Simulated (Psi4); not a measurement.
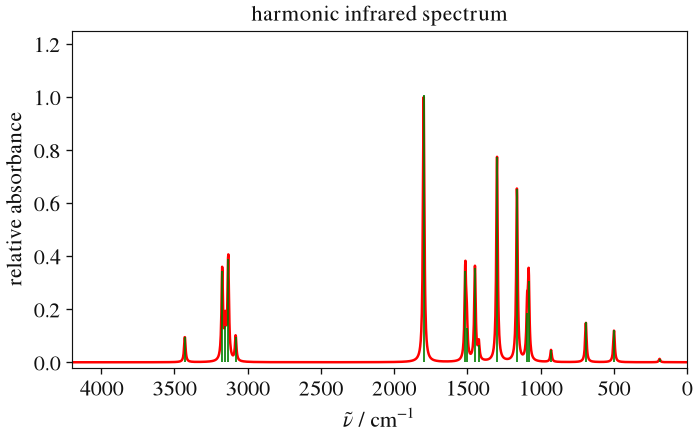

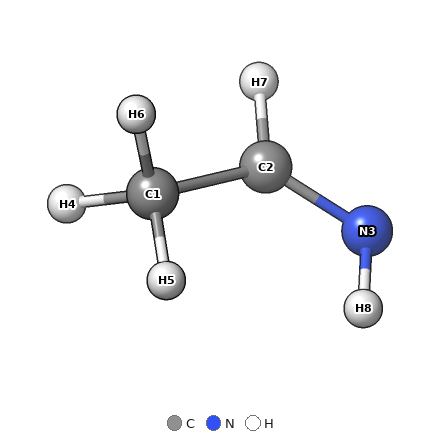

Infrared spectrum of C₂H₅N, SMILES C/C=N\[H]. Unscaled harmonic wavenumbers and double-harmonic intensities, M06-2X/6-31G(d) with Psi4, at a geometry relaxed at this level, isolated molecule. Lorentzian lines of 12 cm⁻¹ full width. Close modes add up in the curve.

Which is the highest mode?

Answer. 3429.4 cm⁻¹ (6.7 km/mol).

Which lines are the most intense?

Answer. 1797.9 cm⁻¹ (70.0 km/mol), 1297.1 cm⁻¹ (53.6 km/mol) and 1160.8 cm⁻¹ (45.4 km/mol).

List the modes.

Answer.
| cm⁻¹ | km/mol |
| --- | --- |
| 186.6 | 0.9 |
| 497.6 | 8.4 |
| 690.3 | 10.4 |
| 927.9 | 3.1 |
| 1080.6 | 21.1 |
| 1091.1 | 12.8 |
| 1160.8 | 45.4 |
| 1297.1 | 53.6 |
| 1421.6 | 4.5 |
| 1447.7 | 24.6 |
| 1503.6 | 9.1 |
| 1513.5 | 23.9 |
| 1797.9 | 70.0 |
| 3082.0 | 6.6 |
| 3132.9 | 27.1 |
| 3153.1 | 9.4 |
| 3173.9 | 23.8 |
| 3429.4 | 6.7 |

Caveats: double-zeta basis.

The Psi4 run behind this (8 atoms in its input) took 4.8 min on one thread of Intel Xeon Platinum 8488C (Sapphire Rapids). The host was shared with other jobs.
